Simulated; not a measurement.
```xyz
22
charge 0, multiplicity 1
C     0.3992   -1.1293   -2.6547
N     0.5161   -0.7511   -1.2654
C     1.6443   -1.3640   -0.6161
Hf   -0.9095    0.5180   -0.5878
O    -2.6682   -0.2748   -0.6974
Cl   -0.7304    2.5367   -1.8684
N    -0.4820    0.8558    1.3536
C    -1.2251    0.5592    2.5512
C     0.7529    1.5618    1.6108
H    -0.4621   -0.6398   -3.1286
H     0.2644   -2.2140   -2.7759
H     1.2852   -0.8330   -3.2340
H     2.5913   -1.0858   -1.1017
H     1.5780   -2.4619   -0.6393
H     1.6993   -1.0574    0.4304
H    -3.2621   -0.9319   -1.0489
H    -0.6484   -0.0814    3.2338
H    -2.1540    0.0400    2.3067
H    -1.4838    1.4745    3.1023
H     1.4369    0.9705    2.2365
H     0.5765    2.5206    2.1173
H     1.2815    1.7873    0.6756
```

What structure does this define?

Formula C₄H₁₃ClHfN₂O. The point group is C1. Coordination, clear cases only: 2 N trigonal planar; 2 C tetrahedral; 1 O bent.

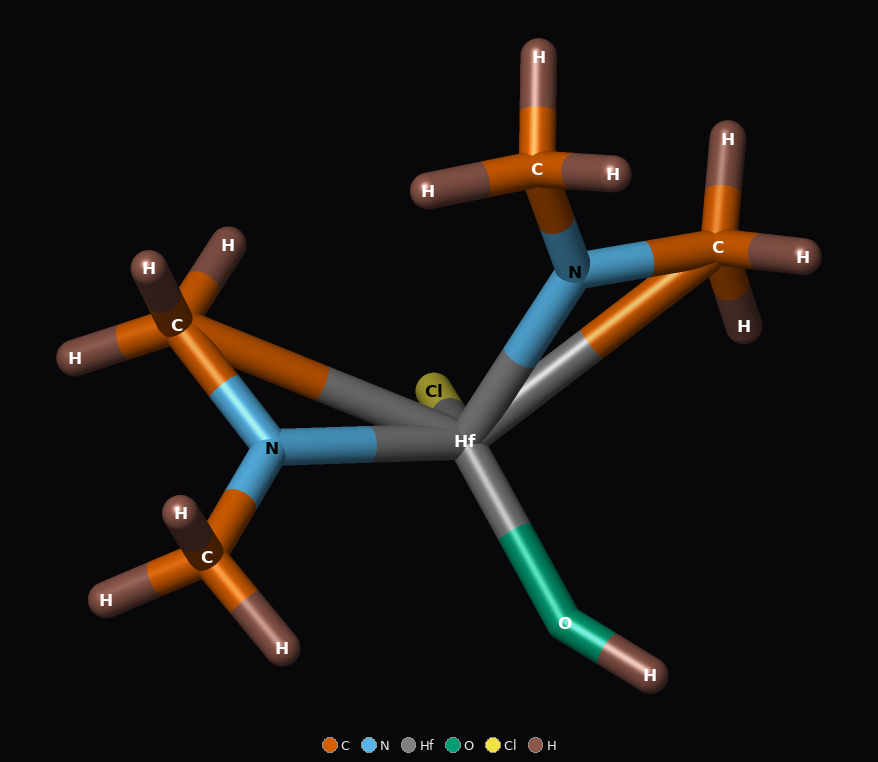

(Drawn from a calculation with the program.)

Run time: the B97M-V/def2-TZVPP single point behind this (22 atoms in its input) took 4.2 s on one NVIDIA H100 GPU, with 4 threads of AMD EPYC 7R13. The host and GPU were shared, so the time is rough. The program was a development build.
